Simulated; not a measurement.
Errors in the atomisation enthalpy at 298 K

6 molecules with nitrogen; the atomisation enthalpy at 298 K in kJ/mol, computed less measured. Shapes, held fixed at every level: PBE0-D4/def2-TZVP. Flexible molecules stand in one conformer, not always the lowest. Thermal terms are harmonic and unscaled (PBE0-D4/def2-TZVP); the spin-orbit lowering of the free atoms is taken from their spectra. Programs: an electronic-structure code. Measured values: Active Thermochemical Tables, CRC Handbook of Chemistry and Physics.

Levels: A = PBE-D4/def2-TZVPP; B = wB97M-V/def2-TZVPP; C = CCSD(T)/def2-TZVPP.

| molecule | from tabulated heats | A | B | C |
| --- | --- | --- | --- | --- |
| N2O (nitrous oxide) | 1112 | +168 | +5 | -73 |
| C2N2 (bisisocyanide) | 1766 | +171 | +26 | -94 |
| C4H7N (butyronitrile) | 4832 | +128 | +9 | -131 |
| C5H9N (pivalonitrile) | 6021 | +144 | +9 | -157 |
| C4H11N (isobutylamine) | 5837 | +104 | +13 | -144 |
| C6H9N (cyclopentanecarbonitrile) | 6692 | +179 | +3 | -190 |

Task: Which level does best on this set, which worst, and which err to one side?

Result: 
| level | kind | mean error | mean absolute error | worst case |
| --- | --- | --- | --- | --- |
| PBE-D4/def2-TZVPP | GGA | +149.0 | 149.0 | C6H9N |
| wB97M-V/def2-TZVPP | range-separated hybrid | +10.8 | 10.8 | C2N2 |
| CCSD(T)/def2-TZVPP | coupled cluster or CI | -131.5 | 131.5 | C6H9N |

On this set wB97M-V/def2-TZVPP has the smallest mean absolute error and PBE-D4/def2-TZVPP the largest. PBE-D4/def2-TZVPP is too high in 6 of 6; wB97M-V/def2-TZVPP is too high in 6 of 6; CCSD(T)/def2-TZVPP is too low in 6 of 6. Heats of the atoms come from ATcT where it has them. For CCSD(T)/def2-TZVPP the error tends to grow with the atomisation enthalpy. Correlated wave functions converge slowly with the basis. The set is small.

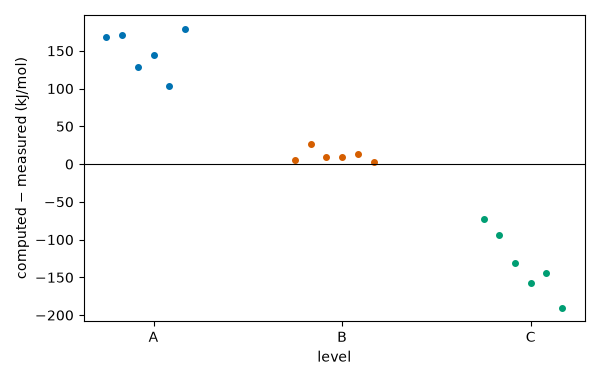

Errors of each level, one point a molecule.

Run times: 24 timed runs behind this (inputs of 3 to 16 atoms) took 0.5 s to 16 min of wall time each (median 12 s), on 2 to 4 threads of AMD EPYC 7R13 or Arm Neoverse V1 (where recorded), plus one NVIDIA H100 GPU for 8 of the runs. For example: PBE-D4/def2-TZVPP single point (6 runs), 0.5 to 16 s each on 2 to 4 threads, plus one NVIDIA H100 GPU for 2 of the runs; PBE0-D4/def2-TZVP vibrational analysis (6 runs), 6.5 s to 5.7 min each on 2 to 4 threads, plus one NVIDIA H100 GPU for 2 of the runs. Each time covers all that its run computed. Some hosts and some GPUs were shared, and the program was a development build.
